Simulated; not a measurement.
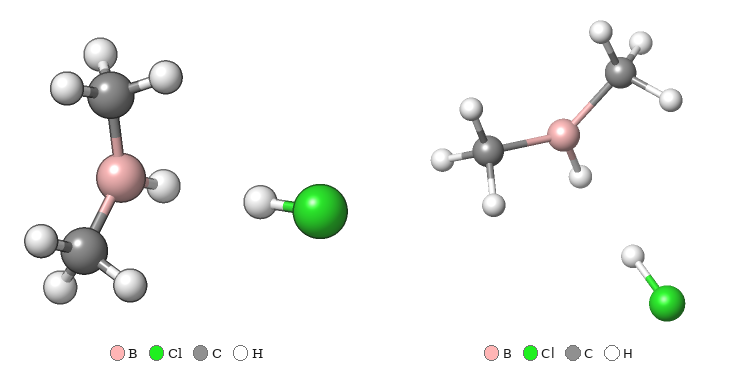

Both panels show the same species.

The computed geometry is a stationary point of PBE0-D4/def2-TZVP, a saddle point of order 1.

What does the picture show?

The species is C₂H₈BCl. Judged by distances it falls into 2 fragments: C2H7B, HCl. This geometry has Cs symmetry. Coordination: 1 B trigonal planar; 2 C tetrahedral.

Run time: a run of the PBE0-D4/def2-TZVP calculation behind this (12 atoms in its input) took 94 s on 4 threads of Arm Neoverse V1. The host was shared, and the program was a development build.
